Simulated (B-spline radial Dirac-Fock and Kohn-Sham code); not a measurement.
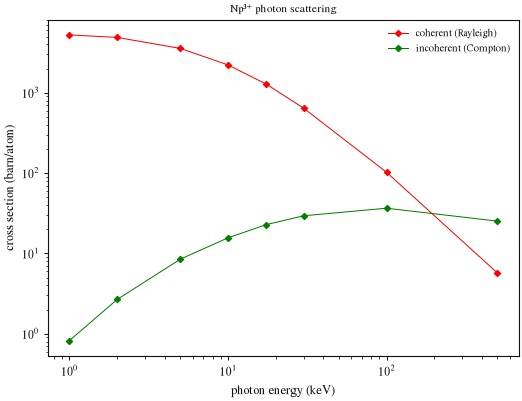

Coherent and incoherent photon scattering cross sections against photon energy, computed at the marked points and joined by straight lines. Species: the ion Np³⁺ ([Rn] 5f4). The calculation used Thomson × f² and Klein–Nishina × S on Dirac–Fock densities, without anomalous dispersion (a radial B-spline solver).

Where does Compton scattering overtake Rayleigh scattering?

Answer. Between 100 keV and 500 keV.

What are the two cross sections at 5.000 keV?

Answer. Coherent 3560 b, incoherent 8.47 b.
